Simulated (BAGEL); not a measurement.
# PBE0/def2-SVP (density fitting with qzvpp-jkfit) run of C3H4F2 (SMILES C/C(F)=C\F)

Aim: the energy change on altering one bond length of C3H4F2 at PBE0/def2-SVP (density fitting with qzvpp-jkfit), from 2 runs. 

The results are computed with BAGEL 1.2.2.

### Step 1. The system as given

C3H4F2 has 9 atoms, charge 0, and is taken as a singlet. As SMILES, `C/C(F)=C\F`. The shape is that of a GFN2-xTB optimisation.

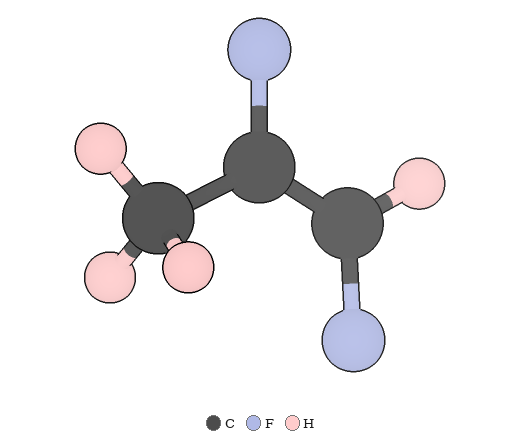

The structure, seen from a chosen angle (carbon dark grey, fluorine light blue, hydrogen pink).

### Step 2. A single-point energy at PBE0/def2-SVP (density fitting with qzvpp-jkfit)

File input.json:

```json
{ "bagel": [

{
  "title": "molecule",
  "basis": "svp",
  "df_basis": "qzvpp-jkfit",
  "angstrom": "true",
  "geometry": [
    { "atom": "C", "xyz": [   -0.061960,   -0.863120,   -0.765330 ] },
    { "atom": "C", "xyz": [    0.387920,    0.017080,    0.350140 ] },
    { "atom": "F", "xyz": [    1.507520,   -0.387770,    0.986750 ] },
    { "atom": "C", "xyz": [   -0.180700,    1.134260,    0.777980 ] },
    { "atom": "F", "xyz": [   -1.295560,    1.600020,    0.193990 ] },
    { "atom": "H", "xyz": [   -1.068130,   -1.232650,   -0.574760 ] },
    { "atom": "H", "xyz": [    0.617450,   -1.705420,   -0.857910 ] },
    { "atom": "H", "xyz": [   -0.078520,   -0.309430,   -1.702290 ] },
    { "atom": "H", "xyz": [    0.171970,    1.747040,    1.591430 ] }
  ]
},
{ "title": "ks", "xc_func": "pbe0" },
{ "title": "print", "file": "orbitals.molden", "orbitals": "true" }

]}
```

Command:

```
$ BAGEL_NUM_THREADS=1 BAGEL input.json > input.out
```

Standard output:

```text
* using 1 threads per process

  ===============================================================
  ===============================================================

  *** Geometry ***

  { "atom" : "C", "xyz" : [     -0.117087,     -1.631060,     -1.446264 ] },
  { "atom" : "C", "xyz" : [      0.733063,      0.032277,      0.661669 ] },
  { "atom" : "F", "xyz" : [      2.848800,     -0.732779,      1.864687 ] },
  { "atom" : "C", "xyz" : [     -0.341474,      2.143441,      1.470169 ] },
  { "atom" : "F", "xyz" : [     -2.448254,      3.023600,      0.366588 ] },
  { "atom" : "H", "xyz" : [     -2.018473,     -2.329371,     -1.086139 ] },
  { "atom" : "H", "xyz" : [      1.166811,     -3.222777,     -1.621215 ] },
  { "atom" : "H", "xyz" : [     -0.148381,     -0.584738,     -3.216862 ] },
  { "atom" : "H", "xyz" : [      0.324976,      3.301427,      3.007367 ] },

  Number of auxiliary basis functions:      451

  Since a DF basis is specified, we compute 2- and 3-index integrals:
    o Being stored without compression. Storage requirement is 0.029 GB

  Number of basis functions:       90
  Number of electrons      :       40

    * METHOD: MOLECULE                             0.19

  *** Kohn-Sham DFT ***

    * Removing 16919 points whose weight is below 1.00e-10
    * Grid points: 117235

  === Nuclear Repulsion ===
   172.5128260046

       - DIIS with orbital gradients will be used.

  === KS iteration (pbe0 / svp) ===
      0       -277.27643216          0.12528900           0.36
      1       -189.23519102          0.16844142           0.34
      2       -235.30009610          0.16784937           0.34
      3       -298.33588016          0.10258993           0.34
      4       -311.02077890          0.07203225           0.34
      5       -315.64698479          0.01724908           0.34
      6       -315.70213169          0.01372706           0.34
      7       -315.78191592          0.00583310           0.34
      8       -315.80054990          0.00156548           0.34
      9       -315.80079710          0.00147958           0.34
     10       -315.80196773          0.00025643           0.35
     11       -315.80199738          0.00009695           0.34
     12       -315.80200182          0.00003404           0.34
     13       -315.80200240          0.00000932           0.35
     14       -315.80200244          0.00000347           0.34
     15       -315.80200244          0.00000096           0.34
     16       -315.80200244          0.00000028           0.36
     17       -315.80200244          0.00000014           0.36
     18       -315.80200244          0.00000003           0.35
     19       -315.80200244          0.00000002           0.35
     20       -315.80200244          0.00000000           0.35
    * SCF iteration converged.

    * Permanent dipole moment:
           (    0.042344,     0.194862,     0.196072) a.u.

    * METHOD: KS                                   7.84

    * METHOD: PRINT                                0.01

  ===============================================================
```

It took 8.4 s on 1 thread of Arm Neoverse V2, shared host; peak memory 0.48 GiB.

### Step 3. The distorted shape, same level

File job.json:

```json
{ "bagel" : [

{
  "title" : "molecule",
  "basis" : "svp",
  "df_basis" : "qzvpp-jkfit",
  "angstrom" : true,
  "geometry" : [
    { "atom" : "C", "xyz" : [    0.441092,   -0.678367,   -0.860609 ] },
    { "atom" : "C", "xyz" : [    0.890972,    0.201833,    0.254861 ] },
    { "atom" : "F", "xyz" : [    2.010572,   -0.203017,    0.891471 ] },
    { "atom" : "C", "xyz" : [    0.322352,    1.319013,    0.682701 ] },
    { "atom" : "F", "xyz" : [   -0.792508,    1.784773,    0.098711 ] },
    { "atom" : "H", "xyz" : [   -1.068130,   -1.232650,   -0.574760 ] },
    { "atom" : "H", "xyz" : [    1.120502,   -1.520667,   -0.953189 ] },
    { "atom" : "H", "xyz" : [    0.424532,   -0.124677,   -1.797569 ] },
    { "atom" : "H", "xyz" : [    0.675022,    1.931793,    1.496151 ] }
  ]
},
{ "title" : "ks", "xc_func" : "pbe0" },
{ "title" : "print", "file" : "orbitals.molden", "orbitals" : true }

]}
```

Command:

```
$ BAGEL_NUM_THREADS=1 BAGEL job.json > job.out
```

Standard output:

```text
* using 1 threads per process

  ===============================================================
  ===============================================================

  *** Geometry ***

  { "atom" : "C", "xyz" : [      0.833543,     -1.281928,     -1.626315 ] },
  { "atom" : "C", "xyz" : [      1.683693,      0.381409,      0.481617 ] },
  { "atom" : "F", "xyz" : [      3.799430,     -0.383647,      1.684636 ] },
  { "atom" : "C", "xyz" : [      0.609157,      2.492573,      1.290118 ] },
  { "atom" : "F", "xyz" : [     -1.497623,      3.372732,      0.186537 ] },
  { "atom" : "H", "xyz" : [     -2.018473,     -2.329371,     -1.086139 ] },
  { "atom" : "H", "xyz" : [      2.117442,     -2.873644,     -1.801266 ] },
  { "atom" : "H", "xyz" : [      0.802249,     -0.235605,     -3.396913 ] },
  { "atom" : "H", "xyz" : [      1.275607,      3.650560,      2.827316 ] },

  Number of auxiliary basis functions:      451

  Since a DF basis is specified, we compute 2- and 3-index integrals:
    o Being stored without compression. Storage requirement is 0.029 GB

  Number of basis functions:       90
  Number of electrons      :       40

    * METHOD: MOLECULE                             0.19

  *** Kohn-Sham DFT ***

    * Removing 16293 points whose weight is below 1.00e-10
    * Grid points: 117861

  === Nuclear Repulsion ===
   170.7802847054

       - DIIS with orbital gradients will be used.

  === KS iteration (pbe0 / svp) ===
      0       -277.76494620          0.12435016           0.40
      1       -193.81731836          0.17675010           0.38
      2       -237.60904116          0.16558552           0.38
      3       -300.72788051          0.09888928           0.39
      4       -313.58928616          0.05879503           0.39
      5       -315.12113792          0.02934752           0.39
      6       -315.55121872          0.01802101           0.39
      7       -315.70839256          0.00591096           0.39
      8       -315.71892862          0.00405893           0.39
      9       -315.72723077          0.00176554           0.39
     10       -315.72906465          0.00019487           0.39
     11       -315.72908753          0.00007928           0.38
     12       -315.72909086          0.00003178           0.39
     13       -315.72909130          0.00001406           0.39
     14       -315.72909140          0.00000337           0.36
     15       -315.72909140          0.00000219           0.36
     16       -315.72909141          0.00000056           0.36
     17       -315.72909141          0.00000027           0.36
     18       -315.72909141          0.00000005           0.36
     19       -315.72909141          0.00000002           0.36
     20       -315.72909141          0.00000001           0.36
     21       -315.72909141          0.00000000           0.36
    * SCF iteration converged.

    * Permanent dipole moment:
           (   -0.075451,     0.063983,     0.152123) a.u.

    * METHOD: KS                                   8.88

    * METHOD: PRINT                                0.01

  ===============================================================
```

Run time: 9.3 s. Hardware: 1 thread of Arm Neoverse V2, shared host; peak memory 0.48 GiB.

### Step 4. What came out

At PBE0/def2-SVP (density fitting with qzvpp-jkfit):

```
                                                         quantity          value
                                        first shape: total energy  -315.80200 Eh
                                       first shape: dipole moment         0.71 D
                                         first shape: HOMO energy       -6.98 eV
                                         first shape: LUMO energy        0.68 eV
                                       first shape: HOMO–LUMO gap        7.66 eV
                                    distorted shape: total energy  -315.72909 Eh
                                   distorted shape: dipole moment         0.46 D
                                     distorted shape: HOMO energy       -7.01 eV
                                     distorted shape: LUMO energy       -0.87 eV
                                   distorted shape: HOMO–LUMO gap        6.14 eV
energy change with the C1–H6 bond stretched from 1.089 to 1.633 Å       1.984 eV
```

With the C1–H6 bond stretched from 1.089 to 1.633 Å the energy rises by 1.98 eV (46 kcal/mol). The first shape isn't relaxed at this level, so the change isn't measured from a minimum.
